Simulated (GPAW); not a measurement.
# Collinear magnetic orders of Fe2 Mo7 Fe2 001 with GPAW

Does Fe2 Mo7 Fe2 001 prefer parallel or opposed moments, or none?

Method: PBE; plane waves with GPAW's PAW setups, scalar-relativistic, in GPAW 26.7.0.

## Step 1: The starting structure

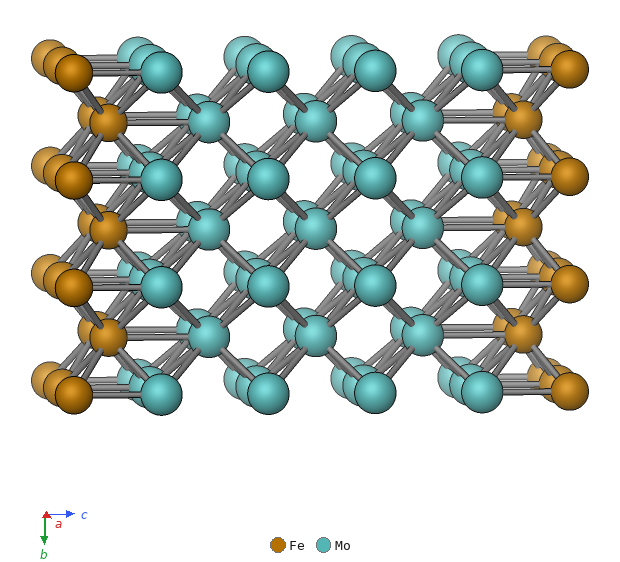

The cell as given, from the side, with the c axis across the page (iron orange, molybdenum teal). 2×3×1 cells are drawn. Some periodic images of atoms are drawn too.

The cell holds 11 atoms: 4 Fe and 7 Mo. Cell: a = 3.147 Å, b = 3.147 Å, c = 26.587 Å, α = 90.0°, β = 90.0°, γ = 90.0°. ideal sites on the substrate's mesh, layer spacings from atomic volumes, unrelaxed, 12 A of vacuum. Vacuum lies along c.

## Step 2: Order 1, typed as ferro ++++

Parallel moments need no larger cell; this start tests for a ferromagnetic state only.

Input file order1.py:

```python
import json
import numpy as np
from ase import Atoms
from ase.parallel import paropen, parprint
from gpaw import GPAW

atoms = Atoms(['Fe', 'Fe', 'Mo', 'Mo', 'Mo', 'Mo', 'Mo', 'Mo', 'Mo', 'Fe', 'Fe'],
    cell=[[3.147, 0.0, 0.0],
         [0.0, 3.147, 0.0],
         [0.0, 0.0, 26.586602]],
    scaled_positions=[[0.0, 0.0, 0.225678],
         [0.5, 0.5, 0.270493],
         [0.0, 0.0, 0.322486],
         [0.5, 0.5, 0.381657],
         [0.0, 0.0, 0.440829],
         [0.5, 0.5, 0.5],
         [0.0, 0.0, 0.559171],
         [0.5, 0.5, 0.618343],
         [0.0, 0.0, 0.677514],
         [0.5, 0.5, 0.729507],
         [0.0, 0.0, 0.774322]],
    pbc=True,
    magmoms=[2.6, 2.6, 0.0, 0.0, 0.0, 0.0, 0.0, 0.0, 0.0, 2.6, 2.6])
atoms.calc = GPAW(mode={'name': 'pw', 'ecut': 450},
    xc='PBE',
    kpts={'size': (20, 20, 1), 'gamma': True},
    occupations={'name': 'fermi-dirac', 'width': 0.05},
    convergence={'density': 1e-05, 'energy': 1e-05},
    maxiter=200,
    mixer={'name': 'pulay', 'beta': 0.03, 'nmaxold': 8, 'weight': 100},
    symmetry={'tolerance': 1e-4},
    txt='order1.txt')
e = atoms.get_potential_energy(force_consistent=True)
res = {'free_energy': e, 'energy_sigma0': atoms.get_potential_energy(), 'fermi_energy': atoms.calc.get_fermi_level()}
res['moments'] = atoms.get_magnetic_moments().tolist()
res['total'] = atoms.get_magnetic_moment()
parprint('site moments (muB):', np.round(res['moments'], 3))
parprint(f"total moment: {res['total']:.3f} muB")
parprint(f'free energy: {e:.6f} eV')
atoms.calc.write('order1.gpw')
with paropen('results.json', 'w') as f:
    json.dump(res, f)
```

Launch:

```
$ OMP_NUM_THREADS=1 mpirun -n 8 gpaw python order1.py > order1.log
```

Numbers of over 12 decimals in the logs are rounded to 6 here.

What it wrote:

```text
site moments (muB): [ 2.814  2.021 -0.2    0.015 -0.067  0.082 -0.067  0.015 -0.2    2.021
  2.814]
total moment: 9.382 muB
free energy: -111.081672 eV

--- order1.txt ---
Input parameters:
  mode=PW(ecut=450),
  convergence={'density': 1e-05, 'energy': 1e-05},
  kpts=MonkhorstPack(size=(20, 20, 1), gamma=True),
  maxiter=200,
  mixer=Pulay(name='pulay', nmaxold=8, beta=0.03, weight=100, sigma=0.015, g_ss=None),
  occupations=Occupations(name='fermi-dirac', width=0.05),
  symmetry=Symmetry(tolerance=0.0001),
  xc=XC(name='PBE')

Diagonalizing LCAO Hamiltonian
Converting LCAO to pw mode
   .-------.
  /|       |
 * |       |
 | |       |
 | |       |
 | |       |
 | |       |
 | |       |
 | |       |
 Fe|       |
 | |  Fe   |
 | |       |
 | |       |
 Mo|       |
 | |  Mo   |
 | |       |
 | |       |
 Mo|  Mo   |
 | |       |
 | |       |
 Mo|       |
 | |  Mo   |
 | |       |
 | |       |
 Mo|       |
 | |  Fe   |
 | |       |
 | |       |
 Fe|       |
 | |       |
 | |       |
 | |       |
 | |       |
 | .-------.
 |/       /
 *-------*

Atoms  # Å, Bohr magnetons
|    | symbol |        x |        y |         z |    initial magnetic moments |
|----|--------|----------|----------|-----------|-----------------------------|
|  0 |     Fe | 0.000000 | 0.000000 |  6.000011 | ( 0.0000,  0.0000,  2.6000) |
|  1 |     Fe | 1.573500 | 1.573500 |  7.191490 | ( 0.0000,  0.0000,  2.6000) |
|  2 |     Mo | 0.000000 | 0.000000 |  8.573807 | ( 0.0000,  0.0000,  0.0000) |
|  3 |     Mo | 1.573500 | 1.573500 | 10.146963 | ( 0.0000,  0.0000,  0.0000) |
|  4 |     Mo | 0.000000 | 0.000000 | 11.720145 | ( 0.0000,  0.0000,  0.0000) |
|  5 |     Mo | 1.573500 | 1.573500 | 13.293301 | ( 0.0000,  0.0000,  0.0000) |
|  6 |     Mo | 0.000000 | 0.000000 | 14.866457 | ( 0.0000,  0.0000,  0.0000) |
|  7 |     Mo | 1.573500 | 1.573500 | 16.439639 | ( 0.0000,  0.0000,  0.0000) |
|  8 |     Mo | 0.000000 | 0.000000 | 18.012795 | ( 0.0000,  0.0000,  0.0000) |
|  9 |     Fe | 1.573500 | 1.573500 | 19.395112 | ( 0.0000,  0.0000,  2.6000) |
| 10 |     Fe | 0.000000 | 0.000000 | 20.586591 | ( 0.0000,  0.0000,  2.6000) |

Unit cell  # Å
| periodic |        x |        y |         z |   lengths |    angles |
|----------|----------|----------|-----------|-----------|-----------|
|      yes | 3.147000 | 0.000000 |  0.000000 |  3.147000 | 90.000000 |
|      yes | 0.000000 | 3.147000 |  0.000000 |  3.147000 | 90.000000 |
|      yes | 0.000000 | 0.000000 | 26.586602 | 26.586602 | 90.000000 |

Number of symmetries: 16

BZ-sampling:
  Number of BZ points: 400
  Number of IBZ points: 66

  Monkhorst-Pack size: [20, 20, 1]
  Monkhorst-Pack shift: [0.025, 0.025, 0.0]

K-points  # in reciprocal-cell coordinates
|     |                                coordinates |     weight |
|-----|--------------------------------------------|------------|
|   0 | ( -0.00000000,  -0.00000000,   0.00000000) | 0.00250000 |
|   1 | (  0.05000000,  -0.00000000,   0.00000000) | 0.01000000 |
|   2 | (  0.05000000,   0.05000000,   0.00000000) | 0.01000000 |
|   3 | (  0.10000000,  -0.00000000,   0.00000000) | 0.01000000 |
|   4 | (  0.10000000,   0.05000000,   0.00000000) | 0.02000000 |
|   5 | (  0.10000000,   0.10000000,   0.00000000) | 0.01000000 |
|   6 | (  0.15000000,  -0.00000000,   0.00000000) | 0.01000000 |
|   7 | (  0.15000000,   0.05000000,   0.00000000) | 0.02000000 |
|   8 | (  0.15000000,   0.10000000,   0.00000000) | 0.02000000 |
|   9 | (  0.15000000,   0.15000000,   0.00000000) | 0.01000000 |
| ... |                                            |            |
|  65 | (  0.50000000,   0.50000000,   0.00000000) | 0.00250000 |

Plane wave coefficients: 5795
Cutoff: 450.000000 eV

Spin-components: 2 (collinear spins)
Bands:           89
Projectors:      66
Spin-degeneracy: 1
Datatype:        complex128

Parallelization:
  kpt:    8
  domain: 1
  band:   1

Density:
  Valence electrons: 130.0
  Components: 2
  Grid points: [ 16  16 135]
  Charge: 0.0  # |e|

Potential:
  Grid points: [ 16  16 135]

species:
  Fe:
    name:    Iron
    Z:       26.0
    valence: 8
    core:    18
    charge:  0.0  # [|e|]
    compensation charges:
      type: gauss
      rc: 0.33  # [Å]
      lmax: 2
    cutoffs:
      filter: 2.06  # [Å]
      core: 2.67  # [Å]
    projectors
    | kind |    occ | energy [eV] | rcut [Å] |
    |------|--------|-------------|----------|
    |   4s |  2.000 |      -5.291 |    1.164 |
    |   4p |  0.000 |      -1.326 |    1.058 |
    |   3d |  6.000 |      -7.505 |    1.058 |
    |    s |        |      21.920 |    1.164 |
    |    p |        |      25.885 |    1.058 |
    |    d |        |      19.706 |    1.058 |

    Using partial waves for Fe as LCAO basis

  Mo:
    name:    Molybdenum
    Z:       42.0
    valence: 14
    core:    28
    charge:  0.0  # [|e|]
    compensation charges:
      type: gauss
      rc: 0.38  # [Å]
      lmax: 2
    cutoffs:
      filter: 2.16  # [Å]
      core: 1.42  # [Å]
    projectors
    | kind |    occ | energy [eV] | rcut [Å] |
    |------|--------|-------------|----------|
    |   4s |  2.000 |     -64.307 |    1.238 |
    |   5s |  1.000 |      -4.084 |    1.238 |
    |   4p |  6.000 |     -38.491 |    1.296 |
    |   5p |  0.000 |      -1.044 |    1.296 |
    |   4d |  5.000 |      -3.754 |    1.296 |
    |    d |        |      23.458 |    1.296 |

    Using partial waves for Mo as LCAO basis

Reference energy: -909416.326820  # eV

eigensolver:
  PPCG
  Converge bands: occupied
  niter=2

density mixing:
  Pulay-Mixer
  Linear mixing parameters: 0.03
  Old densities: 8
  Fourier metric: weight=100, sigma=0.015

occupation numbers:
  Fermi-Dirac:
    width: 0.0500  # eV

poisson solver:
  ecut: 3600.000000  # eV

xc functional:
  name: PBE with 2 nearest neighbor stencil

convergence criteria:
- Maximum integral of absolute [dens]ity change: 1e-05 electrons / valence electron
- Maximum [total energy] change in last 3 cyles: 1e-05 eV / valence electron
- Maximum integral of absolute [eigenst]ate change: 4e-08 eV^2 / valence electron
maximum number of iterations: 200

SCF iterations
|iter     |      energy | eigst |  dens |  magmom |
|---------|-------------|-------|-------|---------|
|iter:   1|       0s | -122.473651 | +0.53 |       | +10.4211|
|iter:   2|      17s | -123.011794 | -0.69 | -0.78 | +10.3010|
|iter:   3|      33s | -117.813795 | -1.30 | -0.87 | +10.3086|
|iter:   4|      50s | -115.970168 | -1.78 | -0.93 | +10.2309|
|iter:   5|      66s | -112.491620 | -0.98 | -1.00 | +10.0096|
|iter:   6|      82s | -111.264931 | -1.21 | -1.17 |  +9.8740|
|iter:   7|      98s | -110.980933 | -1.80 | -1.33 |  +9.8116|
|iter:   8|     114s | -110.878989 | -2.13 | -1.43 |  +9.7452|
|iter:   9|     130s | -111.091741 | -1.62 | -1.58 |  +9.7224|
|iter:  10|     146s | -111.020246 | -2.73 | -1.55 |  +9.6873|
[... 31 iterations left out ...]
|iter:  42|     672s | -111.038863c| -7.41c| -4.20 |  +9.3850|
|iter:  43|     680s | -111.038864c| -7.72c| -4.35 |  +9.3844|
|iter:  44|     688s | -111.038864c| -8.01c| -4.41 |  +9.3841|
|iter:  45|     696s | -111.038864c| -7.90c| -4.43 |  +9.3836|
|iter:  46|     703s | -111.038865c| -7.73c| -4.49 |  +9.3833|
|iter:  47|     711s | -111.038866c| -7.92c| -4.52 |  +9.3829|
|iter:  48|     719s | -111.038865c| -7.99c| -4.53 |  +9.3825|
|iter:  49|     727s | -111.038864c| -7.56c| -4.60 |  +9.3819|
|iter:  50|     735s | -111.038864c| -7.78c| -4.86 |  +9.3815|
|iter:  51|     743s | -111.038864c| -8.08c| -5.00c|  +9.3815|

Converged in 51 steps
Energy contributions relative to reference atoms: (reference = -909416.326820)

Energy contributions:
  Kinetic:         -58.276706
  Coulomb:          24.347001
  Zero:             -1.308363
  External:          0.000000
  Xc:              -75.757987
  Entropy:          -0.085616
  Spinorbit:         0.000000
  ----------------------------
  Free energy:    -111.081672
  Extrapolated:   -111.038864

dipole moment: (-62.378245, -62.378245, -0.000504)  # |e|*Ang

Total magnetic moment: (0.000000, 0.000000, 9.381540)

Local magnetic moments
|        x |        y |         z |
|----------|----------|-----------|
| 0.000000 | 0.000000 |  2.814358 |  # Fe   0
| 0.000000 | 0.000000 |  2.021203 |  # Fe   1
| 0.000000 | 0.000000 | -0.199796 |  # Mo   2
| 0.000000 | 0.000000 |  0.015317 |  # Mo   3
| 0.000000 | 0.000000 | -0.066891 |  # Mo   4
| 0.000000 | 0.000000 |  0.081754 |  # Mo   5
| 0.000000 | 0.000000 | -0.066891 |  # Mo   6
| 0.000000 | 0.000000 |  0.015317 |  # Mo   7
| 0.000000 | 0.000000 | -0.199796 |  # Mo   8
| 0.000000 | 0.000000 |  2.021203 |  # Fe   9
| 0.000000 | 0.000000 |  2.814358 |  # Fe  10

Fermi level: 5.930
Eigenvalues  # (at kpt = [-0.000, -0.000, 0.000])
| band index |      eig [eV] | occ [0-1] |      eig [eV] | occ [0-1] |
|------------|---------------|-----------|---------------|-----------|
|          0 |       -55.312 |     1.000 |       -55.327 |     1.000 |
|        ... |               |           |               |           |
|         59 |         4.640 |     1.000 |         5.556 |     0.999 |
|         60 |         4.640 |     1.000 |         5.721 |     0.985 |
|         61 |         4.734 |     1.000 |         5.721 |     0.985 |
|         62 |         4.762 |     1.000 |         6.036 |     0.107 |
|         63 |         4.762 |     1.000 |         6.039 |     0.101 |
|         64 |         4.833 |     1.000 |         6.073 |     0.054 |
|         65 |         4.996 |     1.000 |         6.083 |     0.045 |
|         66 |         5.108 |     1.000 |         6.083 |     0.045 |
|         67 |         5.108 |     1.000 |         6.213 |     0.003 |
|         68 |         5.369 |     1.000 |         6.634 |     0.000 |
|         69 |         5.512 |     1.000 |         6.634 |     0.000 |
|         70 |         5.761 |     0.967 |         6.788 |     0.000 |
|         71 |         5.761 |     0.967 |         6.874 |     0.000 |
|         72 |         6.267 |     0.001 |         7.255 |     0.000 |
|         73 |         6.471 |     0.000 |         7.292 |     0.000 |
|         74 |         6.524 |     0.000 |         7.292 |     0.000 |
|        ... |               |           |               |           |
|         88 |         9.239 |     0.000 |         9.320 |     0.000 |

No gap
No difference between direct/indirect transitions
```

Run time: 13 min. Hardware: 8 MPI ranks of Arm Neoverse V1, shared host; peak memory 3.2 GiB.

Spin moment in the augmentation sphere by atom:

| atom | spin moment in the augmentation sphere (μB) |
| --- | --- |
| Fe1 | 2.81 |
| Fe2 | 2.02 |
| Mo3 | -0.20 |
| Mo4 | 0.02 |
| Mo5 | -0.07 |
| Mo6 | 0.08 |
| Mo7 | -0.07 |
| Mo8 | 0.02 |
| Mo9 | -0.20 |
| Fe10 | 2.02 |
| Fe11 | 2.81 |

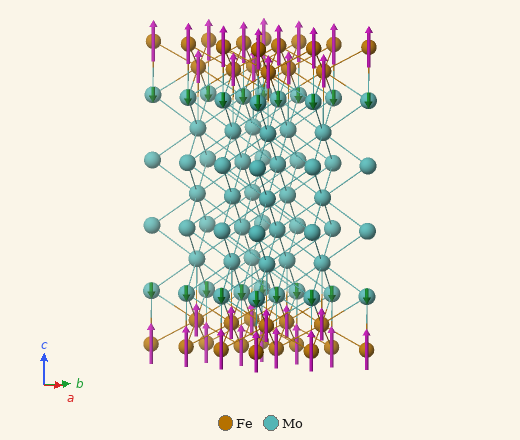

Spin moment in the augmentation sphere as arrows, the longest 2.81 μB. Up and down stand for the sign. Arrows give size and sign along the axis of quantisation, drawn up and down the page. Each arrow also spans its atom, so small moments look longer than they are. The two directions have two colours. 3×2×1 cells are drawn. Some periodic images of atoms are drawn too.

This step gave:

```yaml
magnetization: 9.382 μB
final_state: ferromagnetic
```

After 51 cycles the largest moment stands at 2.81 μB.

[end of part 1 of 2]

[Logs and program files are shortened in this print: banners, set-up blocks, solver, clock and traceback lines can be left out without a mark of their own.]

[Logs are printed without paths, hosts, clocks, repeated set-up lines and the standing remarks that a program may print on its own settings, such as how far it seeks lower states.]

[Hosts, paths, dates, database ids (printed as entryN), source tags and the programs' standing remarks are cut or masked in the printed files.]

[Where a cell is said to come from a database of computed structures, the database is the Materials Project.]
